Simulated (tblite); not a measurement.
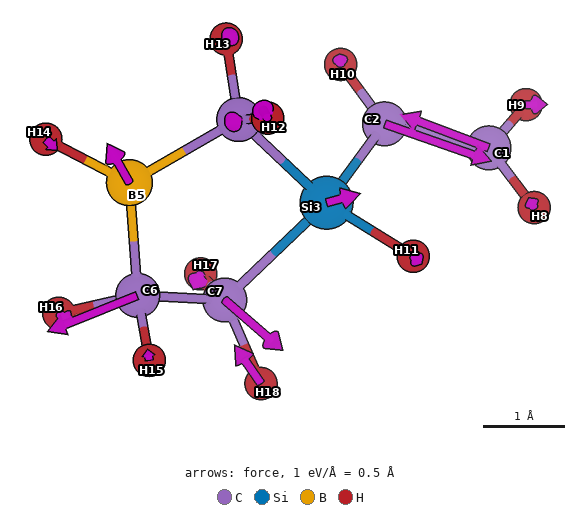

Starting geometry of C5H11BSi with the computed forces as purple arrows. The picture is a ball-and-stick view, seen at a tilt.

Computed with tblite 0.8.0, GFN2-xTB geometry optimisation, gas phase. 

Question: What follows when this structure is relaxed?

Answer: It isn't relaxed: the largest force vector, on a C atom, is 2.85 eV/Å. The final displacements have little in common with the starting forces (cosine between the two patterns 0.14). An H atom moves most after the best rigid fit: 0.82 Å. By element the largest moves are H 0.82 Å, C 0.31 Å, B 0.20 Å, Si 0.13 Å. Near-neighbour distances that change, for instance: C–C 1.487 → 1.538 Å, C–H 1.134 → 1.089 Å, C–Si 1.864 → 1.908 Å, C–C 1.364 → 1.323 Å. Bond angles that change, for instance: C–C–Si 114.8° → 124.4°, B–C–H 113.5° → 104.8°, B–C–H 107.5° → 115.6°. Among other motions, torsion angles change about B–C by about 30°, C–Si by about 20°, C–Si by about 20°. Over 136 geometry steps the energy falls by 51.2 kJ/mol.

Run time: the GFN2-xTB geometry optimisation behind this (18 atoms in its input) took 0.72 s on one thread of Arm Neoverse V2, with a peak memory of 0.18 GiB. The host was shared with other jobs.
